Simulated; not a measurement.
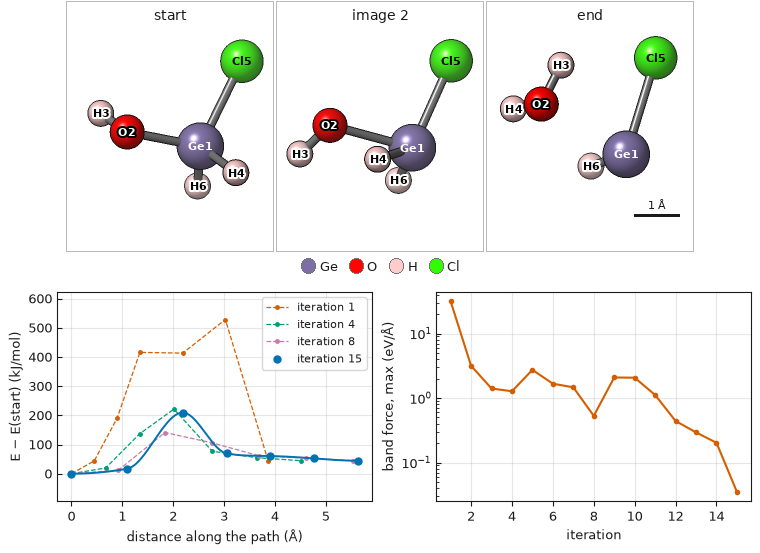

A search for the minimum-energy path of GeH₃OCl by the nudged elastic band. Images are numbered from 0 (start) to 6 (end). The plot follows the band through its iterations. The picture is a ball-and-stick view, seen at a tilt.

Computed with RKS BLYP-D4/def2-SVP.

Input
```yaml
crystal:
  periodic: [false, false, false]
  atoms:
    - { symbol: Ge, position_ang: [0.347079, -0.04937, 0.042115] }
    - { symbol: O, position_ang: [0.659871, -0.087773, 1.811148] }
    - { symbol: H, position_ang: [-0.169808, -0.133892, 2.326281] }
    - { symbol: H, position_ang: [1.748901, 0.080408, -0.590678] }
    - { symbol: Cl, position_ang: [-0.843805, 1.732613, -0.461731] }
    - { symbol: H, position_ang: [-0.484638, -1.276686, -0.423837] }
basis:
  gaussian: { orbitals: def2-SVP }
hamiltonian:
  xc: blyp
  dispersion: d4
neb:
  order_check: false
  images: 5
  f_tol: 0.05
  max_iterations: 60
  final_atoms:
    - { symbol: Ge, position_ang: [0.47780064, 0.48112093, -0.8833682] }
    - { symbol: O, position_ang: [1.09902643, -0.03431584, 1.26456726] }
    - { symbol: H, position_ang: [0.31885992, 0.46606859, 1.62037743] }
    - { symbol: H, position_ang: [0.84352146, -0.97308398, 1.39097267] }
    - { symbol: Cl, position_ang: [-1.35636932, 1.36624857, 0.23922419] }
    - { symbol: H, position_ang: [-0.12523914, -1.04073827, -0.92847536] }
  initial_path:
    images:
      - { positions_ang: [[0.347079, -0.04937, 0.042115], [0.659871, -0.087773, 1.811148], [-0.169808, -0.133892, 2.326281], [1.748901, 0.080408, -0.590678], [-0.843805, 1.732613, -0.461731], [-0.484638, -1.276686, -0.423837]] }
      - { positions_ang: [[0.23169722, -0.03238498, 0.0278813], [0.81142003, -0.05977829, 1.74890308], [-0.04503382, -0.18504688, 2.20375258], [1.73572905, 0.05416476, -0.26751852], [-0.91083194, 1.76008302, -0.55275635], [-0.56538055, -1.27173764, -0.45696409]] }
      - { positions_ang: [[0.11631544, -0.01539995, 0.0136476], [0.96296907, -0.03178357, 1.68665817], [0.07974035, -0.23620175, 2.08122416], [1.7225571, 0.02792153, 0.05564095], [-0.97785887, 1.78755304, -0.64378169], [-0.64612309, -1.26678929, -0.49009118]] }
      - { positions_ang: [[0.00093367, 0.00158507, -0.0005861], [1.1145181, -0.00378886, 1.62441325], [0.20451453, -0.28735663, 1.95869574], [1.70938515, 0.00167829, 0.37880043], [-1.04488581, 1.81502306, -0.73480704], [-0.72686564, -1.26184093, -0.52321828]] }
      - { positions_ang: [[0.15988933, 0.16143036, -0.2948468], [1.10935421, -0.01396452, 1.50446459], [0.24262966, -0.03621489, 1.84592297], [1.42076392, -0.32324246, 0.71619118], [-1.14871365, 1.66543156, -0.41012996], [-0.52632347, -1.18814005, -0.65830397]] }
      - { positions_ang: [[0.31884498, 0.32127564, -0.5891075], [1.10419032, -0.02414018, 1.38451593], [0.28074479, 0.21492685, 1.7331502], [1.13214269, -0.64816322, 1.05358193], [-1.25254148, 1.51584007, -0.08545289], [-0.32578131, -1.11443916, -0.79338966]] }
      - { positions_ang: [[0.47780064, 0.48112093, -0.8833682], [1.09902643, -0.03431584, 1.26456726], [0.31885992, 0.46606859, 1.62037743], [0.84352146, -0.97308398, 1.39097267], [-1.35636932, 1.36624857, 0.23922419], [-0.12523914, -1.04073827, -0.92847536]] }
```

Command:
```bash
dft run input.yaml --threads 1 --pin off --max-ram 2048MiB --backend cpu --events-out ev --progress --plain --runs-dir out
```

**Did the band converge, and can the barrier be trusted?**

The result is final at these settings. The band converged in 15 iterations. The largest component of the band force went from 32 to 0.035 eV/Å. The climbing image converged on the top of the path. Its vibrational analysis gives one imaginary mode (1191i cm⁻¹), as a transition state must have. The first iteration put the highest image at 528.2 kJ/mol. Forward barrier 209.3 kJ/mol, backward barrier 164.9 kJ/mol, with image 2 at the top; the reaction energy is +44.5 kJ/mol.

The run took 73 s on 1 thread of Intel(R) Xeon(R) 6975P-C (Granite Rapids), on a shared host, peak memory 0.16 GiB.
